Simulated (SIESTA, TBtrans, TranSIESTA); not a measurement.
# Green-function transport: Sb chain with an S atom on top of one atom, part 3 of 4

How does Sb chain with an S atom on top of one atom carry current as the voltage rises? The current runs along the third cell vector; the first and last atoms are layers of the leads.

SIESTA 5.4.2, TranSIESTA 5.4.2 and TBtrans 5.4.2; PBEsol, numerical atomic orbitals (DZP), PseudoDojo norm-conserving files converted to PSML; Green functions with half-infinite leads (the session's first sound run).

So far, transmission at the Fermi level: step 4 (transmission at zero bias, case first run) 1.85; step 6 (bias 0.2 V) 1.85. Also open channels of the lead: step 4 3.00.

## (7) Self-consistent junction under bias, bias 0.4 V

This step: PBEsol, numerical atomic orbitals (DZP), PseudoDojo norm-conserving files converted to PSML; open system by non-equilibrium Green functions (TranSIESTA 5.4.2).

The bias moves on to 0.4 V from the last converged density.

Contents of DEV.fdf:

```
SystemLabel DEV
NumberOfAtoms 12
NumberOfSpecies 2
%block ChemicalSpeciesLabel
  1 51 Sb
  2 16 S
%endblock ChemicalSpeciesLabel
LatticeConstant 1.0 Ang
%block LatticeVectors
  9.000000 0.000000 0.000000
  0.000000 9.000000 0.000000
  0.000000 0.000000 30.250000
%endblock LatticeVectors
AtomicCoordinatesFormat Ang
%block AtomicCoordinatesAndAtomicSpecies
  4.500000 4.500000 1.375000 1
  4.500000 4.500000 4.125000 1
  4.500000 4.500000 6.875000 1
  4.500000 4.500000 9.625000 1
  4.500000 4.500000 12.375000 1
  4.500000 4.500000 15.125000 1
  6.727300 4.500000 15.125000 2
  4.500000 4.500000 17.875000 1
  4.500000 4.500000 20.625000 1
  4.500000 4.500000 23.375000 1
  4.500000 4.500000 26.125000 1
  4.500000 4.500000 28.875000 1
%endblock AtomicCoordinatesAndAtomicSpecies
XC.Functional GGA
XC.Authors PBEsol
PAO.BasisSize DZP
PAO.EnergyShift 0.01 Ry
PAO.SplitNorm 0.15
Mesh.Cutoff 250 Ry
ElectronicTemperature 300 K
Spin non-polarized
MaxSCFIterations 120
SCF.MustConverge true
SCF.DM.Tolerance 0.002
SCF.H.Tolerance 0.03 eV
TS.SCF.DM.Tolerance 0.0001
TS.SCF.H.Tolerance 3.675e-04 Ry
SCF.Mixer.Method Pulay
SCF.Mixer.Weight 0.1
SCF.Mixer.History 4
WriteMullikenPop 1
%block kgrid.MonkhorstPack
  1 0 0 0.0
  0 1 0 0.0
  0 0 5 0.0
%endblock kgrid.MonkhorstPack
%block TS.Elecs
  Left
  Right
%endblock TS.Elecs
%block TS.Elec.Left
  HS ELEC.TSHS
  chemical-potential Left
  semi-inf-direction -A3
  electrode-position 1
  bulk true
  Eta 0.0001 eV
  Out-of-core true
  tbt.Out-of-core false
%endblock TS.Elec.Left
%block TS.Elec.Right
  HS ELEC.TSHS
  chemical-potential Right
  semi-inf-direction +A3
  electrode-position end -1
  bulk true
  Eta 0.0001 eV
  Out-of-core true
  tbt.Out-of-core false
%endblock TS.Elec.Right
%block TS.ChemPots
  Left
  Right
%endblock TS.ChemPots
%block TS.ChemPot.Left
  mu V/2
  contour.eq
    begin
      C-Left
      T-Left
    end
%endblock TS.ChemPot.Left
%block TS.Contour.C-Left
  part circle
  from -50.0 eV + V/2 to -10 kT + V/2
  points 25
  method g-legendre
%endblock TS.Contour.C-Left
%block TS.Contour.T-Left
  part tail
  from prev to inf
  points 10
  method g-fermi
%endblock TS.Contour.T-Left
%block TS.ChemPot.Right
  mu -V/2
  contour.eq
    begin
      C-Right
      T-Right
    end
%endblock TS.ChemPot.Right
%block TS.Contour.C-Right
  part circle
  from -50.0 eV - V/2 to -10 kT - V/2
  points 25
  method g-legendre
%endblock TS.Contour.C-Right
%block TS.Contour.T-Right
  part tail
  from prev to inf
  points 10
  method g-fermi
%endblock TS.Contour.T-Right
TS.Elecs.Neglect.Principal true
TS.Contours.Eq.Pole 2.5 eV
%block TS.Contours.nEq
  neq
%endblock TS.Contours.nEq
%block TS.Contour.nEq.neq
  part line
  from -|V|/2 - 5 kT to |V|/2 + 5 kT
  delta 0.02 eV
  method mid-rule
%endblock TS.Contour.nEq.neq
SaveElectrostaticPotential true
DM.UseSaveDM true
SolutionMethod transiesta
TS.Voltage 0.4 eV
TS.SCF.dQ.Converge false
TS.Contours.nEq.Eta 0.005 eV
```

Command:

```sh
OMP_NUM_THREADS=1 mpirun -n 2 siesta DEV.fdf > main.scf0.4.out
```

What it wrote:

```text
[...]
initatomlists: Number of atoms, orbitals, and projectors:     12   211   216
siesta: k-grid: Number of k-points = 3
ts: Voltage                                         =    0.4000 Volts
Attempting to read DM, EDM from TSDE file... Succeeded...
InitMesh: MESH = 90 x 90 x 288 = 2332800
[...]
iscf     Eharris(eV)        E_KS(eV)     FreeEng(eV)     dDmax    Ef(eV) dHmax(eV)
[...]
ts-scf:    8   -32991.844836   -32991.844894   -32991.844894  0.000474 -4.391264  0.003009
ts-q:    80.030    44.021     0.979    44.021     0.969 -0.616E-03
[...]
ts-q:    80.030    44.021     0.979    44.021     0.969 -0.599E-03
ts-scf:   11   -32991.845810   -32991.845396   -32991.845396  0.000044 -4.391264  0.001551
[...]
SCF Convergence by DM+H criterion
max |DM_out - DM_in|         :     0.0000437760
max |H_out - H_in|      (eV) :     0.0015509826
     Q(TS) - Q(dev)          :    -0.0005988644
SCF cycle converged after 11 iterations
Total charge                  [Q]  :    170.99940
Excess charge                [dQ]  : -5.98864E-04
siesta:         Total =  -27441.717815
siesta:         Fermi =      -4.391264
dhscf: Vacuum level (max, mean) =    0.281391    0.041908 eV
Job completed
```

Run time: 20 s. Hardware: 2 MPI ranks of Arm Neoverse V1, shared host; peak memory 0.67 GiB.

Electrostatic, mean over the points within 1.5 Å of the atoms' projections. Potential energy less that at 0 V, bias 0.4 V against z:

| z (Å) | potential energy less that at 0 V, bias 0.4 V (eV) |
| --- | --- |
| 0.0 | 0.200 |
| 2.5 | 0.188 |
| 5.0 | 0.179 |
| 7.5 | 0.185 |
| 10.0 | 0.0872 |
| 12.5 | 0.0971 |
| 15.0 | -0.00310 |
| 17.5 | -0.101 |
| 20.0 | -0.0789 |
| 22.5 | -0.185 |
| 25.0 | -0.181 |
| 27.5 | -0.188 |
| 30.0 | -0.200 |

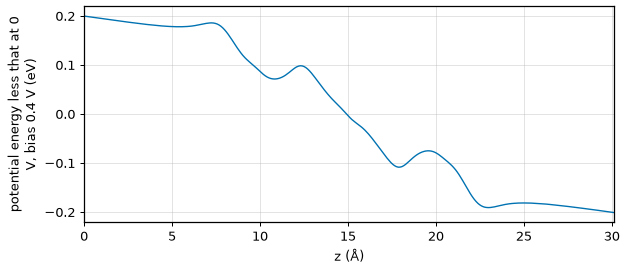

Potential energy less that at 0 V, bias 0.4 V against z.

The open region is not held to a fixed charge; it ends 6.0e-4 electron under neutrality, which is small. Over a third of the bias falls in the electrode layers or within 2 Å of them; a longer scattering region was not tried.

## (8) Transmission and current under bias, bias 0.4 V

This step: PBEsol, numerical atomic orbitals (DZP), PseudoDojo norm-conserving files converted to PSML; open system by non-equilibrium Green functions (TBtrans 5.4.2).

Contents of TBT.fdf:

```
TS.Voltage 0.4 eV
%block TBT.k
  1 0 0 0.0
  0 1 0 0.0
  0 0 1 0.0
%endblock TBT.k
%block TBT.Contour.line
  from -2.0125 eV to 2.0125 eV
  delta 0.025 eV
  method mid-rule
%endblock TBT.Contour.line
TBT.T.Bulk true
TBT.DOS.Gf true
TBT.T.Eig 3
TBT.Elecs.Eta 0.0001 eV
TBT.DOS.A true
TBT.Current.Orb true
%include DEV.fdf
```

Command:

```sh
OMP_NUM_THREADS=1 mpirun -n 2 tbtrans TBT.fdf > main.tbt0.4.out
```

What it wrote:

```text
[set-up: chosen lines alone; mixer, timer, moment and ruler lines and repeats of a warning are left out throughout]
                           *  WELCOME TO TBtrans  *
reinit: Reading from file TBT.fdf
reinit: System Label: DEV
tbt: Number of transport k-points = 1
tbt: Electronic temperature (reference)             =  300.0000 K
tbt: Voltage                                        =    0.4000 Volts
tbt:           >> Electrodes <<
tbt: >> Left
tbt:   Chemical shift                               =    0.200000 eV
tbt:   Electronic temperature                       =  300.000000 K
[...]
tbt:   Chemical shift                               =   -0.200000 eV
tbt:   Electronic temperature                       =  300.000000 K
tbt:   Electrode self-energy imaginary Eta          =  0.1000E-03 eV
ts:              >> TBtrans contour <<
 Left principal cell is perfect!
 Right principal cell is perfect!
Region (6): [A]-device
  [ 4 -- 9 ]
  [ 1 -- 3 ]
  [ 4 -- 5 ]
  [ 10 -- 12 ]
  [ 8 -- 9 ]
Region (3): [TRI] device region
tbt: [memory] sum of electrode and sparse: 932.145 kB
tbt: Estimated file size of DEV.TBT.nc: 5.353 MB
[...]
Currents (ensure entire Fermi function window):
Left -> Right, V [V] / I [A]: 0.400000     V / 0.284402E-04 A
Left -> Right, V [V] / P [W]: 0.400000     V / -.548026E-05 W
```

Wall time 2.5 s (2 MPI ranks); peak memory 0.19 GiB.

One spin; bias 0.4 V. Transmission against energy, zero at the mean Fermi level:

| energy (eV) | transmission |
| --- | --- |
| -2.0000 | 0.510 |
| -1.7500 | 0.380 |
| -1.5000 | 0.884 |
| -1.2500 | 1.47 |
| -1.0000 | 1.44 |
| -0.7500 | 1.38 |
| -0.5000 | 1.39 |
| -0.2500 | 1.58 |
| 0.0000 | 1.85 |
| 0.2500 | 2.00 |
| 0.5000 | 2.06 |
| 0.7500 | 2.07 |
| 0.8000 | 2.07 |
| 1.0000 | 2.07 |
| 1.2500 | 2.06 |
| 1.5000 | 2.04 |
| 1.7500 | 1.92 |
| 2.0000 | 1.00 |

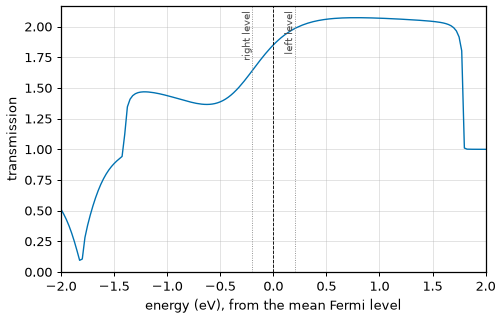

Transmission, plotted against energy.

The current is 56.9 μA for both spins, so I/V is 1.84 G0. TBtrans prints one spin, half of that. By hand: Landauer's sum over the window from -0.2 to 0.2 eV: T at five even points is 1.64, 1.75, 1.85, 1.93, 1.98, Simpson's rule gives a mean of 1.84, and I ≈ 77.48 µS × 1.84 × 0.4 V = 56.9 μA, with sharp Fermi edges.

## (9) The open system under bias, bias 0.6 V

This step: PBEsol, numerical atomic orbitals (DZP), PseudoDojo norm-conserving files converted to PSML; open system by non-equilibrium Green functions (TranSIESTA 5.4.2).

The bias moves on to 0.6 V from the last converged density.

DEV.fdf: that of step 7 with these lines changed.

```diff
@@ -133,3 +133,3 @@
 SolutionMethod transiesta
-TS.Voltage 0.4 eV
+TS.Voltage 0.6 eV
 TS.SCF.dQ.Converge false
```

Command:

```sh
OMP_NUM_THREADS=1 mpirun -n 2 siesta DEV.fdf > main.scf0.6.out
```

What it wrote:

```text
[...]
initatomlists: Number of atoms, orbitals, and projectors:     12   211   216
siesta: k-grid: Number of k-points = 3
ts: Voltage                                         =    0.6000 Volts
Attempting to read DM, EDM from TSDE file... Succeeded...
InitMesh: MESH = 90 x 90 x 288 = 2332800
[...]
iscf     Eharris(eV)        E_KS(eV)     FreeEng(eV)     dDmax    Ef(eV) dHmax(eV)
[...]
ts-scf:    9   -32991.743271   -32991.741964   -32991.741964  0.000140 -4.391264  0.004039
ts-q:    80.034    44.021     0.978    44.021     0.964 -0.173E-02
[...]
ts-q:    80.034    44.021     0.978    44.021     0.964 -0.162E-02
ts-scf:   12   -32991.740263   -32991.740575   -32991.740575  0.000061 -4.391264  0.001027
[...]
SCF Convergence by DM+H criterion
max |DM_out - DM_in|         :     0.0000605395
max |H_out - H_in|      (eV) :     0.0010273525
     Q(TS) - Q(dev)          :    -0.0016155635
SCF cycle converged after 12 iterations
Total charge                  [Q]  :    170.99838
Excess charge                [dQ]  : -1.61556E-03
siesta:         Total =  -27441.612994
siesta:         Fermi =      -4.391264
dhscf: Vacuum level (max, mean) =    0.344440    0.040418 eV
Job completed
```

The job ended after 22 s (2 MPI ranks; peak memory 0.67 GiB).

Electrostatic, mean over the points within 1.5 Å of the atoms' projections. Potential energy less that at 0 V, bias 0.6 V against z:

| z (Å) | potential energy less that at 0 V, bias 0.6 V (eV) |
| --- | --- |
| 0 | 0.300 |
| 2 | 0.285 |
| 4 | 0.272 |
| 6 | 0.268 |
| 8 | 0.256 |
| 10 | 0.133 |
| 12 | 0.141 |
| 14 | 0.0484 |
| 16 | -0.0537 |
| 18 | -0.168 |
| 20 | -0.121 |
| 22 | -0.249 |
| 24 | -0.277 |
| 26 | -0.275 |
| 28 | -0.286 |
| 30 | -0.300 |

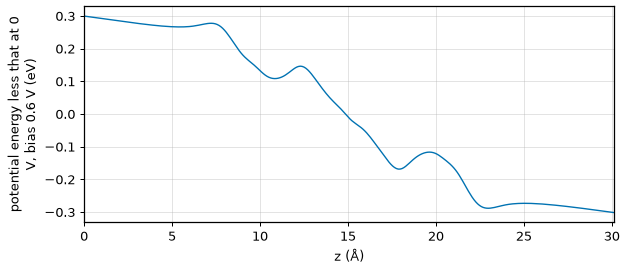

Potential energy less that at 0 V, bias 0.6 V against z.

The open region is not held to a fixed charge; it ends 0.0016 electron under neutrality, which is small. Over a third of the bias falls in the electrode layers or within 2 Å of them; a longer scattering region was not tried.

## (10) Transmission and current under bias, bias 0.6 V

This step: PBEsol, numerical atomic orbitals (DZP), PseudoDojo norm-conserving files converted to PSML; open system by non-equilibrium Green functions (TBtrans 5.4.2).

TBT.fdf: that of step 8 with these lines changed.

```diff
@@ -1,2 +1,2 @@
-TS.Voltage 0.4 eV
+TS.Voltage 0.6 eV
 %block TBT.k
```

Command:

```sh
OMP_NUM_THREADS=1 mpirun -n 2 tbtrans TBT.fdf > main.tbt0.6.out
```

What it wrote:

```text
[set-up: chosen lines alone; mixer, timer, moment and ruler lines and repeats of a warning are left out throughout]
                           *  WELCOME TO TBtrans  *
reinit: Reading from file TBT.fdf
reinit: System Label: DEV
tbt: Number of transport k-points = 1
tbt: Electronic temperature (reference)             =  300.0000 K
tbt: Voltage                                        =    0.6000 Volts
tbt:           >> Electrodes <<
tbt: >> Left
tbt:   Chemical shift                               =    0.300000 eV
tbt:   Electronic temperature                       =  300.000000 K
[...]
tbt:   Chemical shift                               =   -0.300000 eV
tbt:   Electronic temperature                       =  300.000000 K
tbt:   Electrode self-energy imaginary Eta          =  0.1000E-03 eV
ts:              >> TBtrans contour <<
 Left principal cell is perfect!
 Right principal cell is perfect!
Region (6): [A]-device
  [ 4 -- 9 ]
  [ 1 -- 3 ]
  [ 4 -- 5 ]
  [ 10 -- 12 ]
  [ 8 -- 9 ]
Region (3): [TRI] device region
tbt: [memory] sum of electrode and sparse: 932.145 kB
tbt: Estimated file size of DEV.TBT.nc: 5.353 MB
[...]
Currents (ensure entire Fermi function window):
Left -> Right, V [V] / I [A]: 0.600000     V / 0.422195E-04 A
Left -> Right, V [V] / P [W]: 0.600000     V / -.120298E-04 W
```

Wall time 2.5 s (2 MPI ranks); peak memory 0.19 GiB.

One spin; bias 0.6 V. Transmission against energy, zero at the mean Fermi level:

| energy (eV) | transmission |
| --- | --- |
| -2.0000 | 0.487 |
| -1.7500 | 0.484 |
| -1.5000 | 0.879 |
| -1.2500 | 1.53 |
| -1.0000 | 1.46 |
| -0.7500 | 1.38 |
| -0.5000 | 1.39 |
| -0.2500 | 1.58 |
| 0.0000 | 1.85 |
| 0.2500 | 2.00 |
| 0.5000 | 2.06 |
| 0.7500 | 2.08 |
| 1.0000 | 2.07 |
| 1.2500 | 2.05 |
| 1.5000 | 2.02 |
| 1.7500 | 1.00 |
| 2.0000 | 1.000 |

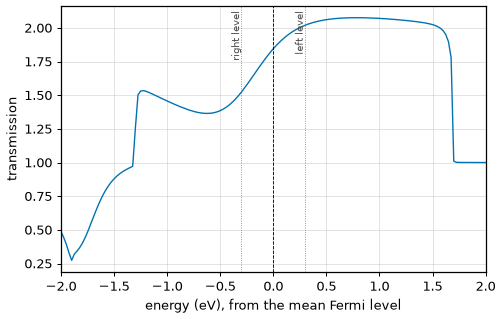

Transmission against energy.

The current is 84.4 μA for both spins, so I/V is 1.82 G0. TBtrans prints one spin, half of that. By hand: Landauer's sum over the window from -0.3 to 0.3 eV: T at five even points is 1.52, 1.69, 1.85, 1.96, 2.02, Simpson's rule gives a mean of 1.82, and I ≈ 77.48 µS × 1.82 × 0.6 V = 84.5 μA, with sharp Fermi edges.

## (11) Self-consistent junction under bias, bias 0.8 V

This step: PBEsol, numerical atomic orbitals (DZP), PseudoDojo norm-conserving files converted to PSML; open system by non-equilibrium Green functions (TranSIESTA 5.4.2).

The bias moves on to 0.8 V from the last converged density.

DEV.fdf: that of step 9 with these lines changed.

```diff
@@ -133,3 +133,3 @@
 SolutionMethod transiesta
-TS.Voltage 0.6 eV
+TS.Voltage 0.8 eV
 TS.SCF.dQ.Converge false
```

Command:

```sh
OMP_NUM_THREADS=1 mpirun -n 2 siesta DEV.fdf > main.scf0.8.out
```

What it wrote:

```text
[...]
initatomlists: Number of atoms, orbitals, and projectors:     12   211   216
siesta: k-grid: Number of k-points = 3
ts: Voltage                                         =    0.8000 Volts
Attempting to read DM, EDM from TSDE file... Succeeded...
InitMesh: MESH = 90 x 90 x 288 = 2332800
[...]
iscf     Eharris(eV)        E_KS(eV)     FreeEng(eV)     dDmax    Ef(eV) dHmax(eV)
[...]
ts-scf:    9   -32991.600230   -32991.599418   -32991.599418  0.000107 -4.391264  0.004659
ts-q:    80.040    44.021     0.977    44.021     0.958 -0.309E-02
[...]
ts-q:    80.040    44.021     0.977    44.021     0.958 -0.291E-02
ts-scf:   12   -32991.598140   -32991.598441   -32991.598441  0.000095 -4.391264  0.001505
[...]
SCF Convergence by DM+H criterion
max |DM_out - DM_in|         :     0.0000954704
max |H_out - H_in|      (eV) :     0.0015049338
     Q(TS) - Q(dev)          :    -0.0029074110
SCF cycle converged after 12 iterations
Total charge                  [Q]  :    170.99709
Excess charge                [dQ]  : -2.90741E-03
siesta:         Total =  -27441.470860
siesta:         Fermi =      -4.391264
dhscf: Vacuum level (max, mean) =    0.444454    0.038747 eV
Job completed
```

Elapsed: 22 s, on 2 MPI ranks; peak memory 0.67 GiB.

Electrostatic, mean over the points within 1.5 Å of the atoms' projections. Table of potential energy less that at 0 V, bias 0.8 V by z:

| z (Å) | potential energy less that at 0 V, bias 0.8 V (eV) |
| --- | --- |
| 0 | 0.400 |
| 2 | 0.380 |
| 4 | 0.362 |
| 6 | 0.357 |
| 8 | 0.339 |
| 10 | 0.181 |
| 12 | 0.190 |
| 14 | 0.0602 |
| 16 | -0.0741 |
| 18 | -0.231 |
| 20 | -0.165 |
| 22 | -0.334 |
| 24 | -0.371 |
| 26 | -0.367 |
| 28 | -0.382 |
| 30 | -0.400 |

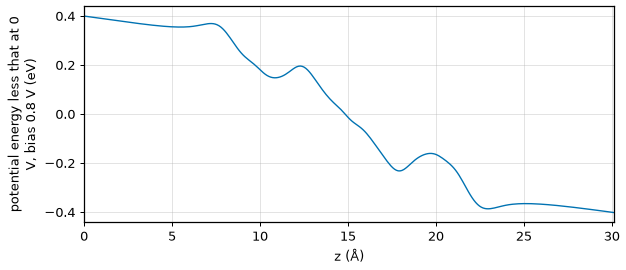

Potential energy less that at 0 V, bias 0.8 V, plotted against z.

The open region is not held to a fixed charge; it ends 0.0029 electron under neutrality, which is small. Over a third of the bias falls in the electrode layers or within 2 Å of them; a longer scattering region was not tried.

## (12) Transmission and current under bias, bias 0.8 V

This step: PBEsol, numerical atomic orbitals (DZP), PseudoDojo norm-conserving files converted to PSML; open system by non-equilibrium Green functions (TBtrans 5.4.2).

TBT.fdf: that of step 10 with these lines changed.

```diff
@@ -1,2 +1,2 @@
-TS.Voltage 0.6 eV
+TS.Voltage 0.8 eV
 %block TBT.k
```

Command:

```sh
OMP_NUM_THREADS=1 mpirun -n 2 tbtrans TBT.fdf > main.tbt0.8.out
```

What it wrote:

```text
[set-up: chosen lines alone; mixer, timer, moment and ruler lines and repeats of a warning are left out throughout]
                           *  WELCOME TO TBtrans  *
reinit: Reading from file TBT.fdf
reinit: System Label: DEV
tbt: Number of transport k-points = 1
tbt: Electronic temperature (reference)             =  300.0000 K
tbt: Voltage                                        =    0.8000 Volts
tbt:           >> Electrodes <<
tbt: >> Left
tbt:   Chemical shift                               =    0.400000 eV
tbt:   Electronic temperature                       =  300.000000 K
[...]
tbt:   Chemical shift                               =   -0.400000 eV
tbt:   Electronic temperature                       =  300.000000 K
tbt:   Electrode self-energy imaginary Eta          =  0.1000E-03 eV
ts:              >> TBtrans contour <<
 Left principal cell is perfect!
 Right principal cell is perfect!
Region (6): [A]-device
  [ 4 -- 9 ]
  [ 1 -- 3 ]
  [ 4 -- 5 ]
  [ 10 -- 12 ]
  [ 8 -- 9 ]
Region (3): [TRI] device region
tbt: [memory] sum of electrode and sparse: 932.145 kB
tbt: Estimated file size of DEV.TBT.nc: 5.353 MB
[...]
Currents (ensure entire Fermi function window):
Left -> Right, V [V] / I [A]: 0.800000     V / 0.555807E-04 A
Left -> Right, V [V] / P [W]: 0.800000     V / -.208116E-04 W
```

Run time: 2.4 s. Hardware: 2 MPI ranks; peak memory 0.2 GiB.

One spin; bias 0.8 V. The transmission by energy, zero at the mean Fermi level:

| energy (eV) | transmission |
| --- | --- |
| -2.0000 | 0.447 |
| -1.7500 | 0.539 |
| -1.5000 | 0.885 |
| -1.2500 | 0.982 |
| -1.1750 | 1.67 |
| -1.0000 | 1.49 |
| -0.7500 | 1.38 |
| -0.5000 | 1.38 |
| -0.2500 | 1.56 |
| 0.0000 | 1.84 |
| 0.2500 | 2.00 |
| 0.5000 | 2.06 |
| 0.7500 | 2.08 |
| 0.8000 | 2.08 |
| 1.0000 | 2.07 |
| 1.2500 | 2.05 |
| 1.5000 | 1.96 |
| 1.7500 | 1.00 |
| 2.0000 | 1.000 |

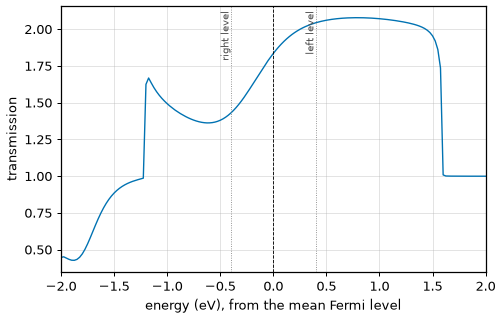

Transmission against energy.

The current is 111 μA for both spins, so I/V is 1.79 G0. TBtrans prints one spin, half of that.

## (13) The open system under bias, bias 1 V

This step: PBEsol, numerical atomic orbitals (DZP), PseudoDojo norm-conserving files converted to PSML; open system by non-equilibrium Green functions (TranSIESTA 5.4.2).

The bias moves on to 1 V from the last converged density.

DEV.fdf: that of step 11 with these lines changed.

```diff
@@ -133,3 +133,3 @@
 SolutionMethod transiesta
-TS.Voltage 0.8 eV
+TS.Voltage 1.0 eV
 TS.SCF.dQ.Converge false
```

Command:

```sh
OMP_NUM_THREADS=1 mpirun -n 2 siesta DEV.fdf > main.scf1.out
```

What it wrote:

```text
[...]
initatomlists: Number of atoms, orbitals, and projectors:     12   211   216
siesta: k-grid: Number of k-points = 3
ts: Voltage                                         =    1.0000 Volts
Attempting to read DM, EDM from TSDE file... Succeeded...
InitMesh: MESH = 90 x 90 x 288 = 2332800
[...]
iscf     Eharris(eV)        E_KS(eV)     FreeEng(eV)     dDmax    Ef(eV) dHmax(eV)
[...]
ts-scf:    8   -32991.420130   -32991.420760   -32991.420760  0.000389 -4.391264  0.006401
ts-q:    80.047    44.021     0.975    44.021     0.952 -0.437E-02
[...]
ts-q:    80.047    44.021     0.975    44.021     0.952 -0.440E-02
ts-scf:   11   -32991.422728   -32991.421620   -32991.421620  0.000064 -4.391264  0.003628
[...]
SCF Convergence by DM+H criterion
max |DM_out - DM_in|         :     0.0000639463
max |H_out - H_in|      (eV) :     0.0036284200
     Q(TS) - Q(dev)          :    -0.0044034346
SCF cycle converged after 11 iterations
Total charge                  [Q]  :    170.99560
Excess charge                [dQ]  : -4.40343E-03
siesta:         Total =  -27441.294039
siesta:         Fermi =      -4.391264
dhscf: Vacuum level (max, mean) =    0.544472    0.037041 eV
Job completed
```

Wall time 22 s (2 MPI ranks); peak memory 0.67 GiB.

Electrostatic, mean over the points within 1.5 Å of the atoms' projections. Potential energy less that at 0 V, bias 1 V against z:

| z (Å) | potential energy less that at 0 V, bias 1 V (eV) |
| --- | --- |
| 0 | 0.500 |
| 2 | 0.475 |
| 4 | 0.452 |
| 6 | 0.445 |
| 8 | 0.422 |
| 10 | 0.231 |
| 12 | 0.240 |
| 14 | 0.0694 |
| 16 | -0.0944 |
| 18 | -0.297 |
| 20 | -0.210 |
| 22 | -0.420 |
| 24 | -0.466 |
| 26 | -0.460 |
| 28 | -0.477 |
| 30 | -0.500 |

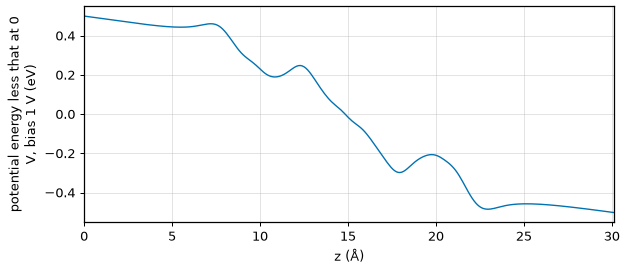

Potential energy less that at 0 V, bias 1 V against z.

The open region is not held to a fixed charge; it ends 0.0044 electron under neutrality, which is small. Over a third of the bias falls in the electrode layers or within 2 Å of them; a longer scattering region was not tried.

[end of part 3 of 4]

[Logs are printed without paths, hosts, clocks, repeated set-up lines and the standing remarks that a program may print on its own settings, such as how far it seeks lower states.]

[Hosts, paths, dates, database ids (printed as entryN), source tags and the programs' standing remarks are cut or masked in the printed files.]

[The hand estimate by Mott's formula is printed only where it lies within 25 % of the full integral.]
